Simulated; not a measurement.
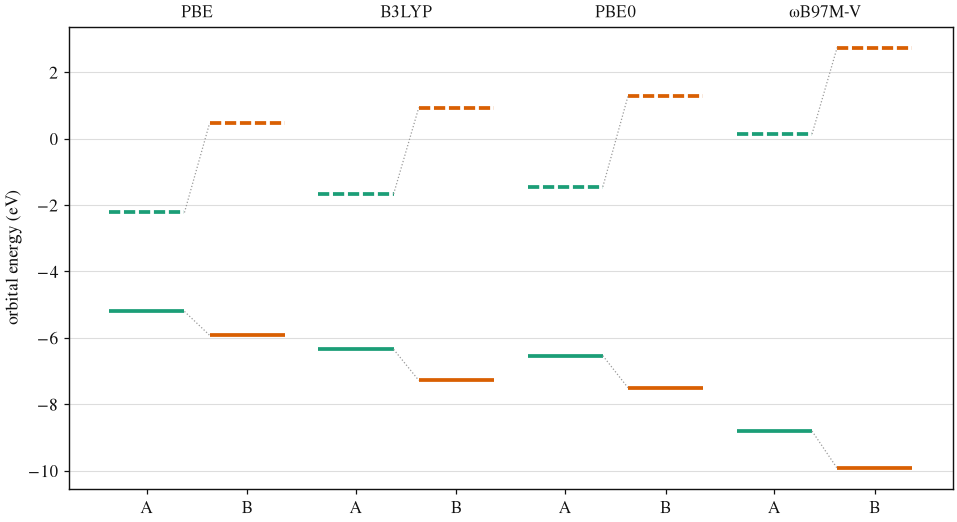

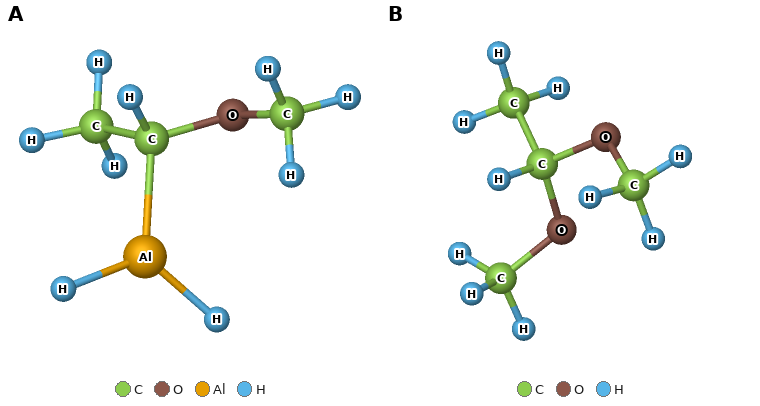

One change: A, C₃H₉AlO (SMILES CO[C@@H](C)[AlH2]), becomes B, C₄H₁₀O₂ (SMILES COC(C)OC). AlH₂ on C is replaced by CH₃O (bound through O). HOMO (solid) and LUMO (dashed) computed in def2-TZVPP at PBE0-D4/def2-TZVP geometries, both minima by their frequencies, gas phase. Empty levels above zero depend strongly on the basis.

What does the change do to HOMO and LUMO?

PBE: the HOMO falls by 0.72 eV, the LUMO rises by 2.69 eV, and the separation goes from 2.98 to 6.38 eV. B3LYP: the HOMO falls by 0.93 eV, the LUMO rises by 2.60 eV, and the separation goes from 4.68 to 8.22 eV. PBE0: the HOMO falls by 0.96 eV, the LUMO rises by 2.73 eV, and the separation goes from 5.09 to 8.78 eV. ωB97M-V: the HOMO falls by 1.12 eV, the LUMO rises by 2.61 eV, and the separation goes from 8.94 to 12.67 eV.

Do the functionals agree on the effect?

They agree on the direction for both levels; the HOMO shift lies between −1.12 and −0.72 eV and the LUMO shift between 2.60 and 2.73 eV, while the separations themselves differ by up to 6.3 eV between functionals.

Known limits of this run: one conformer of each flexible molecule.
